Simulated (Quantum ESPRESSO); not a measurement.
# Band gap under strain: Y₂CF₂ MXene monolayer

Runs of a Y₂CF₂ MXene monolayer, by PBE in Quantum ESPRESSO; each point is a run of its own.

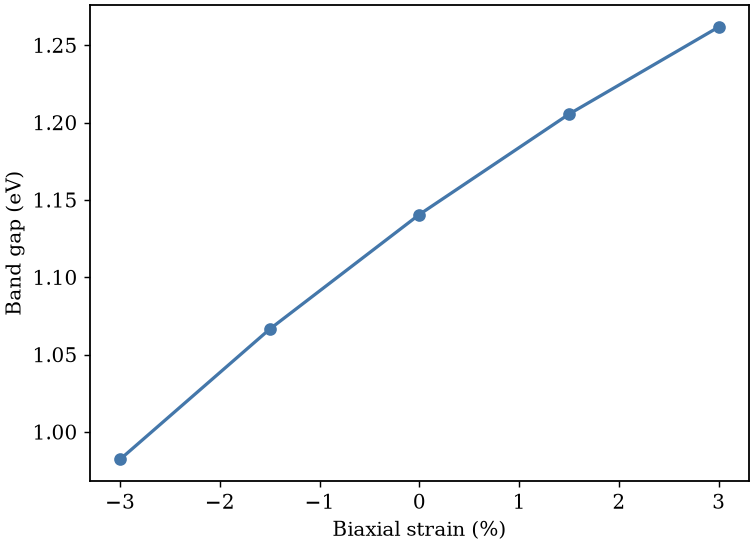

The gap is 1.14 eV in the starting cell, from which the strain counts, 0.98 eV at −3 % and 1.26 eV at +3 %. The gaps are taken between the mesh's k-points, so a finer mesh can make them a little smaller.

Unless a measurement is named, the values are calculated.

Run time: 4.1 min on 4 MPI ranks of Arm Neoverse V2, shared host (Quantum ESPRESSO, whole script of 5 runs, PBE, Y2CF2, k-mesh 12×12×1, cutoff 40 Ry).

[This study's Quantum ESPRESSO runs used version 7.5.]
